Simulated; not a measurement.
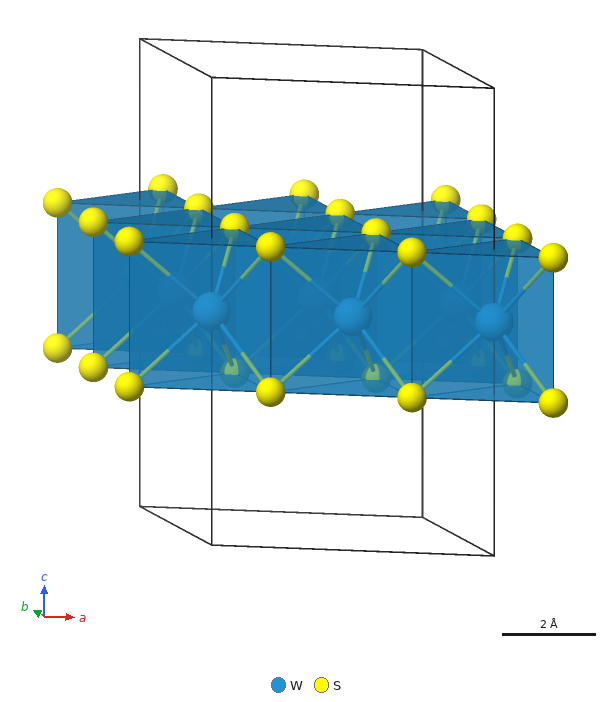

*The input geometry (polyhedral view of the cell of the calculation, with the vacuum cut short, seen slightly off an axis; polyhedra are completed across the faces of the cell). An atom can appear more than once, as a periodic image.*

# Single-point calculation, with input and output: WS2 (part 1 of 2)

WS2 (slab, 12 atoms in the cell), computed with DFT, PBE, dispersion d3bj, plane waves, PAW, PAW set soft_1, no spin polarisation.

## Log
```
Engine: dft, aarch64-unknown-linux-gnu
Pseudopotentials: kind: paw
Pseudopotential: W, paw, valence charge 14, recommended cutoff 420 eV (normal), [file]
Pseudopotential: S, paw, valence charge 6, recommended cutoff 420 eV (normal), [file]
Functional definition: PBE
  parameter kappa = 0.804
  parameter beta = 0.06672455060314922
  exchange = pbe_x(kappa = kappa, mu = beta*pi^2/3)
  correlation = pbe_c(beta = beta)
Crystal: 12 atoms, lattice volume = 731.480 Å³
Basis set: ecut = 420 eV, 14291 PW (Γ), exchange–correlation on 90×90×288 points (8 copies of the dense FFT grid, shifted against one another)
Bands: 64, of which v1, the nominal top of the filled ones, is band 52 counted from 1 (51 counted from 0)
Symmetry: 24 space group operations
k-points: 7 of 36 (time reversal used)
Non-local potential: W, projectors of the file, l = 0: 3, l = 1: 2, l = 2: 2, l = 3: 1
Non-local potential: S, projectors of the file, l = 0: 2, l = 1: 2, l = 2: 1
PAW form: soft (Blöchl's): semilocal exchange-correlation on the pseudo side does not see the compensation charge
PAW one-centre angular grid: W, 590 points (default); XC on 64 Gauss nodes
PAW one-centre angular grid: S, 110 points (default); XC on 64 Gauss nodes
Initial density: superposition of atomic densities (neutral atoms: chi_scale 0, normalization atom)
Initial wavefunctions: pseudopotential atomic-orbital guess
Functional: x = pbe(κ = 0.804, μ = 0.2195149727645171), c = pbe(β = 0.06672455060314922)
SCF iter   1: F=—  HF=-48775.505478 eV  |F-HF|=—  |Δ(HF+E_count)|=         —  Δρ=2.56e-2  dr2=5.49e0  ethr=3.10e-3  p=0.000 e·Å  D=8.99e-8 V/Å  ΔV_dip=-0.00 eV  dr2_dipole=1.89e-10  V_vac-E_F(+/−)=5.80/5.80 eV  ⟨swp⟩=8.9  Hψ=2456  notcnv=0
efield: sawtooth ramp at fractional position 0.7436 (placed from the atoms, in the widest stretch of the axis that holds none; the zero of the levels goes with the place), width 0.0400; the density the first Hamiltonian is built on has a dipole p = 0.000 e·Å; the dipole correction subtracts the counter field D = 8.99e-8 V/Å, which shifts the + side's vacuum level by -0.00 eV against the − side's; the planar-averaged density in the ramp window peaks in size at 6.2e-7 e/Å³
SCF iter   2: F=—  HF=-48774.285740 eV  |F-HF|=—  |Δ(HF+E_count)|=    1.22e0  Δρ=1.18e-2  dr2=1.99e0  ethr=3.10e-3  p=0.000 e·Å  D=3.59e-8 V/Å  ΔV_dip=-0.00 eV  dr2_dipole=1.49e-10  V_vac-E_F(+/−)=6.00/6.00 eV  ⟨swp⟩=3.3  Hψ=809  notcnv=0  defer=35  κ⁻¹=1.0e0(r=1)
SCF iter   3: F=—  HF=-48774.028629 eV  |F-HF|=—  |Δ(HF+E_count)|=   2.57e-1  Δρ=6.78e-3  dr2=8.99e-1  ethr=1.91e-3  p=0.000 e·Å  D=2.08e-7 V/Å  ΔV_dip=-0.00 eV  dr2_dipole=1.58e-10  V_vac-E_F(+/−)=5.89/5.89 eV  ⟨swp⟩=1.0  Hψ=413  notcnv=0  defer=35  κ⁻¹=7.7e-2(r=2)
SCF iter   4: F=—  HF=-48773.887907 eV  |F-HF|=—  |Δ(HF+E_count)|=   1.41e-1  Δρ=2.77e-3  dr2=1.48e-1  ethr=8.65e-4  p=0.000 e·Å  D=1.17e-6 V/Å  ΔV_dip=-0.00 eV  dr2_dipole=8.52e-10  V_vac-E_F(+/−)=5.67/5.67 eV  ⟨swp⟩=3.3  Hψ=772  notcnv=0  defer=35  κ⁻¹=6.3e-4(r=3)
SCF iter   5: F=—  HF=-48773.886397 eV  |F-HF|=—  |Δ(HF+E_count)|=   1.51e-3  Δρ=2.69e-3  dr2=2.52e-1  ethr=1.43e-4  p=0.000 e·Å  D=5.74e-7 V/Å  ΔV_dip=-0.00 eV  dr2_dipole=2.93e-9  V_vac-E_F(+/−)=5.64/5.64 eV  ⟨swp⟩=3.3  Hψ=899  notcnv=0  defer=35  κ⁻¹=5.5e-4(r=4)
SCF iter   6: F=—  HF=-48773.844617 eV  |F-HF|=—  |Δ(HF+E_count)|=   4.18e-2  Δρ=2.29e-3  dr2=1.31e-1  ethr=1.43e-4  p=0.000 e·Å  D=3.97e-7 V/Å  ΔV_dip=-0.00 eV  dr2_dipole=2.12e-9  V_vac-E_F(+/−)=5.53/5.53 eV  ⟨swp⟩=1.4  Hψ=507  notcnv=0  defer=35  κ⁻¹=9.7e-5(r=5)
SCF iter   7: F=—  HF=-48773.829218 eV  |F-HF|=—  |Δ(HF+E_count)|=   1.54e-2  Δρ=1.93e-3  dr2=6.30e-2  ethr=1.26e-4  p=-0.000 e·Å  D=-7.39e-7 V/Å  ΔV_dip=0.00 eV  dr2_dipole=1.86e-9  V_vac-E_F(+/−)=5.37/5.37 eV  ⟨swp⟩=3.9  Hψ=1006  notcnv=0  defer=35  κ⁻¹=9.7e-6(r=6)
SCF iter   8: F=—  HF=-48773.820921 eV  |F-HF|=—  |Δ(HF+E_count)|=   8.30e-3  Δρ=6.23e-4  dr2=2.66e-2  ethr=6.05e-5  p=-0.000 e·Å  D=-1.21e-6 V/Å  ΔV_dip=0.00 eV  dr2_dipole=1.95e-10  V_vac-E_F(+/−)=5.37/5.37 eV  ⟨swp⟩=2.3  Hψ=635  notcnv=0  defer=35  κ⁻¹=9.6e-6(r=7)
SCF iter   9: F=—  HF=-48773.813228 eV  |F-HF|=—  |Δ(HF+E_count)|=   7.69e-3  Δρ=1.30e-3  dr2=4.59e-2  ethr=2.56e-5  p=-0.000 e·Å  D=-3.65e-6 V/Å  ΔV_dip=0.00 eV  dr2_dipole=2.80e-10  V_vac-E_F(+/−)=5.33/5.33 eV  ⟨swp⟩=3.0  Hψ=769  notcnv=0  defer=35  κ⁻¹=5.7e-6(r=8)
SCF iter  10: F=—  HF=-48773.806023 eV  |F-HF|=—  |Δ(HF+E_count)|=   7.20e-3  Δρ=8.90e-4  dr2=1.72e-2  ethr=2.56e-5  p=-0.000 e·Å  D=-7.05e-6 V/Å  ΔV_dip=0.00 eV  dr2_dipole=1.00e-10  V_vac-E_F(+/−)=5.22/5.23 eV  ⟨swp⟩=2.0  Hψ=604  notcnv=0  defer=35  κ⁻¹=2.0e-5(r=8)
SCF iter  11: F=—  HF=-48773.811660 eV  |F-HF|=—  |Δ(HF+E_count)|=   5.64e-3  Δρ=2.79e-4  dr2=9.49e-3  ethr=1.65e-5  p=-0.000 e·Å  D=-9.97e-6 V/Å  ΔV_dip=0.00 eV  dr2_dipole=5.03e-10  V_vac-E_F(+/−)=5.21/5.22 eV  ⟨swp⟩=2.7  Hψ=703  notcnv=0  defer=35  κ⁻¹=1.9e-5(r=8)
SCF iter  12: F=—  HF=-48773.822468 eV  |F-HF|=—  |Δ(HF+E_count)|=   1.08e-2  Δρ=7.61e-4  dr2=1.27e-2  ethr=9.13e-6  p=-0.000 e·Å  D=-1.90e-5 V/Å  ΔV_dip=0.00 eV  dr2_dipole=9.98e-10  V_vac-E_F(+/−)=5.17/5.18 eV  ⟨swp⟩=3.1  Hψ=834  notcnv=0  defer=35  κ⁻¹=8.0e-6(r=8)
SCF iter  13: F=—  HF=-48773.819922 eV  |F-HF|=—  |Δ(HF+E_count)|=   2.55e-3  Δρ=2.92e-4  dr2=5.96e-3  ethr=9.13e-6  p=-0.000 e·Å  D=-2.42e-5 V/Å  ΔV_dip=0.00 eV  dr2_dipole=3.07e-9  V_vac-E_F(+/−)=5.11/5.11 eV  ⟨swp⟩=2.0  Hψ=635  notcnv=0  defer=35  κ⁻¹=1.6e-4(r=8)
SCF iter  14: F=—  HF=-48773.821100 eV  |F-HF|=—  |Δ(HF+E_count)|=   1.18e-3  Δρ=2.15e-4  dr2=3.90e-3  ethr=5.74e-6  p=-0.000 e·Å  D=-3.15e-5 V/Å  ΔV_dip=0.00 eV  dr2_dipole=4.26e-9  V_vac-E_F(+/−)=5.05/5.05 eV  ⟨swp⟩=2.1  Hψ=513  notcnv=0  defer=35  κ⁻¹=6.7e-5(r=8)
SCF iter  15: F=—  HF=-48773.820293 eV  |F-HF|=—  |Δ(HF+E_count)|=   8.07e-4  Δρ=2.37e-4  dr2=2.79e-3  ethr=3.75e-6  p=-0.000 e·Å  D=-3.58e-5 V/Å  ΔV_dip=0.00 eV  dr2_dipole=5.33e-9  V_vac-E_F(+/−)=4.98/4.98 eV  ⟨swp⟩=1.9  Hψ=511  notcnv=0  defer=35  κ⁻¹=1.1e-4(r=8)
SCF iter  16: F=—  HF=-48773.819923 eV  |F-HF|=—  |Δ(HF+E_count)|=   3.70e-4  Δρ=2.31e-4  dr2=1.82e-3  ethr=2.68e-6  p=-0.000 e·Å  D=-3.27e-5 V/Å  ΔV_dip=0.00 eV  dr2_dipole=2.47e-9  V_vac-E_F(+/−)=4.90/4.91 eV  ⟨swp⟩=2.0  Hψ=612  notcnv=0  defer=35  κ⁻¹=2.2e-3(r=8)
SCF iter  17: F=—  HF=-48773.819601 eV  |F-HF|=—  |Δ(HF+E_count)|=   3.22e-4  Δρ=1.94e-4  dr2=8.00e-4  ethr=1.75e-6  p=-0.000 e·Å  D=-2.95e-5 V/Å  ΔV_dip=0.00 eV  dr2_dipole=1.37e-9  V_vac-E_F(+/−)=4.82/4.82 eV  ⟨swp⟩=2.0  Hψ=602  notcnv=0  defer=35  κ⁻¹=1.1e-3(r=8)
SCF iter  18: F=—  HF=-48773.822503 eV  |F-HF|=—  |Δ(HF+E_count)|=   2.90e-3  Δρ=1.13e-4  dr2=1.62e-4  ethr=7.70e-7  p=-0.000 e·Å  D=-1.52e-5 V/Å  ΔV_dip=0.00 eV  dr2_dipole=2.57e-11  V_vac-E_F(+/−)=4.74/4.75 eV  ⟨swp⟩=2.6  Hψ=641  notcnv=0  defer=35  κ⁻¹=3.6e-4(r=8)
SCF iter  19: F=—  HF=-48773.825040 eV  |F-HF|=—  |Δ(HF+E_count)|=   2.54e-3  Δρ=5.83e-5  dr2=4.03e-5  ethr=1.55e-7  p=-0.000 e·Å  D=-7.89e-6 V/Å  ΔV_dip=0.00 eV  dr2_dipole=3.11e-10  V_vac-E_F(+/−)=4.72/4.73 eV  ⟨swp⟩=3.0  Hψ=667  notcnv=0  defer=35  κ⁻¹=3.1e-3(r=8)
SCF iter  20: F=—  HF=-48773.826102 eV  |F-HF|=—  |Δ(HF+E_count)|=   1.06e-3  Δρ=2.73e-5  dr2=9.05e-6  ethr=3.87e-8  p=-0.000 e·Å  D=-2.70e-6 V/Å  ΔV_dip=0.00 eV  dr2_dipole=4.79e-10  V_vac-E_F(+/−)=4.73/4.73 eV  ⟨swp⟩=3.0  Hψ=724  notcnv=0  defer=35  κ⁻¹=1.1e-4(r=8)
SCF iter  21: F=—  HF=-48773.826490 eV  |F-HF|=—  |Δ(HF+E_count)|=   3.87e-4  Δρ=1.60e-5  dr2=3.87e-6  ethr=8.70e-9  p=0.000 e·Å  D=1.90e-7 V/Å  ΔV_dip=-0.00 eV  dr2_dipole=3.46e-10  V_vac-E_F(+/−)=4.73/4.73 eV  ⟨swp⟩=2.9  Hψ=700  notcnv=0  defer=35  κ⁻¹=5.9e-4(r=8)
SCF iter  22: F=—  HF=-48773.826532 eV  |F-HF|=—  |Δ(HF+E_count)|=   4.23e-5  Δρ=7.86e-6  dr2=1.11e-6  ethr=3.72e-9  p=0.000 e·Å  D=9.00e-7 V/Å  ΔV_dip=-0.00 eV  dr2_dipole=3.43e-10  V_vac-E_F(+/−)=4.73/4.73 eV  ⟨swp⟩=3.9  Hψ=929  notcnv=0  defer=35  κ⁻¹=6.5e-4(r=8)
SCF iter  23: F=—  HF=-48773.826578 eV  |F-HF|=—  |Δ(HF+E_count)|=   4.58e-5  Δρ=4.88e-6  dr2=5.61e-7  ethr=1.07e-9  p=0.000 e·Å  D=1.43e-6 V/Å  ΔV_dip=-0.00 eV  dr2_dipole=3.37e-10  V_vac-E_F(+/−)=4.73/4.73 eV  ⟨swp⟩=2.9  Hψ=652  notcnv=0  defer=35  κ⁻¹=1.9e-5(r=8)
SCF iter  24: F=—  HF=-48773.826610 eV  |F-HF|=—  |Δ(HF+E_count)|=   3.21e-5  Δρ=2.70e-6  dr2=1.79e-7  ethr=5.39e-10  p=0.000 e·Å  D=2.74e-6 V/Å  ΔV_dip=-0.00 eV  dr2_dipole=2.56e-10  V_vac-E_F(+/−)=4.73/4.73 eV  ⟨swp⟩=2.6  Hψ=606  notcnv=0  defer=35  κ⁻¹=2.0e-6(r=8)
SCF iter  25: F=—  HF=-48773.826611 eV  |F-HF|=—  |Δ(HF+E_count)|=   1.14e-6  Δρ=1.99e-6  dr2=1.01e-7  ethr=9.62e-11  p=0.000 e·Å  D=3.27e-6 V/Å  ΔV_dip=-0.00 eV  dr2_dipole=2.22e-10  V_vac-E_F(+/−)=4.73/4.73 eV  ⟨swp⟩=16.0  Hψ=2281  notcnv=0  κ⁻¹=1.5e-5(r=8)
SCF iter  26: F=-48773.826621 eV  HF=-48773.826618 eV  |F-HF|=3.01e-6  |Δ(HF+E_count)|=   6.82e-6  Δρ=1.14e-6  dr2=1.76e-8  ethr=9.62e-11  p=0.000 e·Å  D=4.17e-6 V/Å  ΔV_dip=-0.00 eV  dr2_dipole=2.02e-10  V_vac-E_F(+/−)=4.73/4.73 eV  ⟨swp⟩=7.9  Hψ=1918  notcnv=0
SCF 1 converged in 26 iterations: F = -48773.826621 eV  dr2 = 1.76e-8
  greatest PAW one-centre occupation: 0.999 electrons in one spin orbital (limit 2), on the W atom at site 3 (counted from 0), in its partial waves of l = 0
```

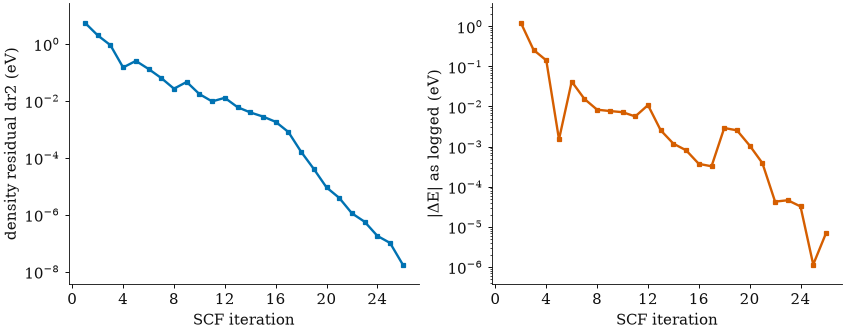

*Convergence of the self-consistent field: density residual dr2 and size of the energy change against the SCF iteration.*

The residual falls almost steadily, with no more than small rises.

A run of the calculation behind this (12 atoms in its input) took 56 s on 2 threads of Arm Neoverse N1, with a peak memory of 0.99 GiB. Command: `dft run input.yaml --threads 2 --pin off --max-ram 6144MiB --backend cpu --events-out ev --progress --plain --runs-dir out`. The host was shared, so the time is rough. The program was a development build.
